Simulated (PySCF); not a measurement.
```xyz
13
charge -1, multiplicity 1
C    -1.5002   -0.6537    0.0115
C    -1.4555    0.7487   -0.0318
C    -0.2632    1.4335   -0.0458
C     0.9149    0.6892   -0.0182
N     2.2236    1.0299   -0.0227
N     2.9052   -0.0931    0.0134
N     2.1528   -1.1701    0.0419
C     0.8688   -0.7461    0.0237
C    -0.3546   -1.4134    0.0407
H    -2.4701   -1.1424    0.0232
H    -2.3927    1.2973   -0.0537
H    -0.2367    2.5166   -0.0764
H    -0.3967   -2.4960    0.0764
```

Work out the structure from the coordinates.

It has 13 atoms: 6 carbon, 4 hydrogen and 3 nitrogen (C6H4N3(-)). Its SMILES string is `c1ccc2[n-]nnc2c1`. Independent rings (smallest set): 1 of 5 members, 1 of 6 members, 2 of them aromatic. This geometry has C2v symmetry. All atoms lie on one plane. Coordination: 6 C trigonal planar; 3 N bent.

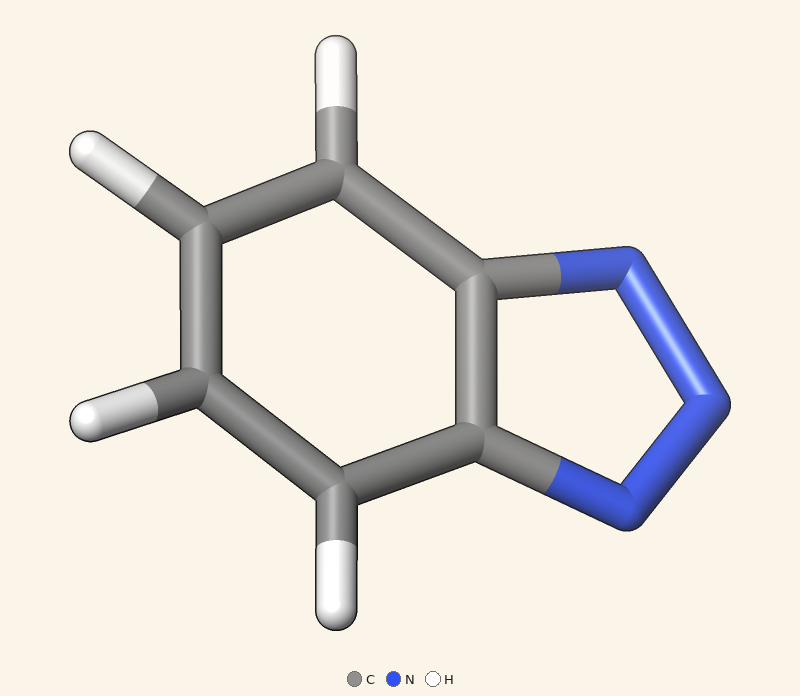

Simulated data, not a measurement (program: PySCF).

The TDDFT CAM-B3LYP/def2-SVPD run behind this (13 atoms in its input) took 1.8 min of wall time on one thread of Intel Xeon at 2.5 GHz, with a peak memory of 0.97 GiB. The host was shared with other jobs.
